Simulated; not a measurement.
# AlBH (doublet): inputs that go wrong at distance Al2–H3 = 1.994 Å

1 input is run for AlBH (doublet) as typed; the log has to tell whether the result can be used and what must change.

Computed with an electronic-structure code, Gaussian basis. Level: the settings change from run to run.

### 1 The system

The geometry derives from a PBE0/def2-TZVP stationary point (not a proven minimum). One bond is set to the value named and the two fragments are kept rigid.

3 atoms, charge 0, spin multiplicity 2.

Atoms are counted from 1 here; the program's logs count them from 0.

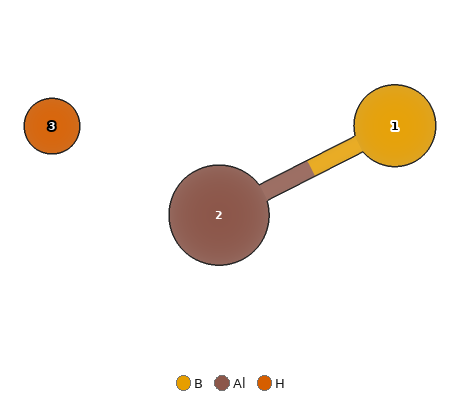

The geometry (boron amber, aluminium brown, hydrogen orange); atoms are numbered from 1 in the order of the file.

As a file:

```xyz
3

B     0.00000   -0.13116    1.52268
Al    0.00000    0.10445   -0.54057
H     0.00000   -1.38921   -1.86156
```

### 2 Input 1

in.yaml

```yaml
crystal:
  periodic: [false, false, false]
  atoms:
    - {symbol: B, position_ang: [0.000000, -0.131157, 1.522681]}
    - {symbol: Al, position_ang: [0.000000, 0.104448, -0.540568]}
    - {symbol: H, position_ang: [0.000000, -1.389206, -1.861565]}
basis:
  gaussian: {orbitals: def2-mTZVP}
magnetization: {spin_polarized: false, initial_magnetization: 1}
hamiltonian: {xc: pbe0}
correlation: {method: sc_nevpt2, electrons: all, active_space: {window: {electrons: 3, orbitals: 3}}}
scf: {lower_state_search: off}
```

Launch:

```bash
$ dft run in.yaml --threads 1 --pin off --events-out ev --progress --plain --max-ram 2393MiB
```

The program printed:

```text
Error: invalid value for `correlation.active_space`: it starts from restricted Hartree–Fock orbitals; set hamiltonian.xc: hf without magnetization.spin_polarized
```

It took 0.03 s on 1 thread of Arm Neoverse V2, shared host.

**Diagnosis.** The run was refused. An active space is asked on a functional's orbitals. To mend it, start from Hartree-Fock.

### 3 Summary

```tsv
input	level	ended	cause	time
1	NEVPT2(3,3)/def2-mTZVP	refused	an active space is asked on a functional's orbitals	0.03 s
```

1 refused.
